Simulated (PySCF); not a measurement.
**SrO (charge +1): single-point calculation**

The run: single-point calculation of SrO, charge +1, multiplicity 2. Method and program: M06-L/def2-TZVPP, UKS, core potentials def2-svp (PySCF 2.14.0).

The geometry is that of the parent species in another charge or spin state. The geometry comes from this level: PBE0-D4/def2-TZVP.

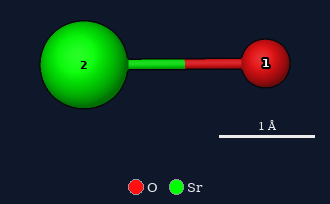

Fig. 1: The input geometry (ball-and-stick view, seen at a tilt; atoms are numbered from 1 in the order of the input). Sticks mark near contacts.

**Input file (input.py)**
```python
from pyscf import gto, dft

mol = gto.M(
    atom='''
O      0.000000     0.000000     0.086001
Sr     0.000000     0.000000     3.699441
''',
    unit='bohr',
    max_memory=1860,
    ecp={'Sr': 'def2-svp'},
    verbose=3,
    basis='def2-tzvpp',
    spin=1,
    charge=1,
)

myscf = dft.UKS(mol)
myscf.xc = 'm06-l'
myscf.grids.level = 5
myscf.conv_tol = 1e-10
myscf.kernel()
if not myscf.converged:
    myscf = myscf.newton().run(myscf.mo_coeff, myscf.mo_occ)

e_final = myscf.e_tot
print('E(%s) = %.9f' % ('M06-L', e_final))
```

Hardware: 1 thread of Arm Neoverse V1, 24 GiB of memory available, shared host.

Run as:
```bash
OMP_NUM_THREADS=1 python input.py
```

**The program's output**
```
WARN: HOMO -0.573347031390946 >= LUMO -0.573347031390946

converged SCF energy = -105.699999843903  <S^2> = 0.75790385  2S+1 = 2.0078883
E(M06-L) = -105.699999844
```

**Results in brief**

| quantity | value |
| --- | --- |
| outcome | converged |
| total energy | −105.700000 hartree |
| basis functions | 71 |
| ⟨S²⟩ | 0.758 |
| wall time | 17 s |
| peak memory | 0.38 GiB |

**Remarks**

The record of the run, not the program, notes: dipole of an ion depends on the origin.
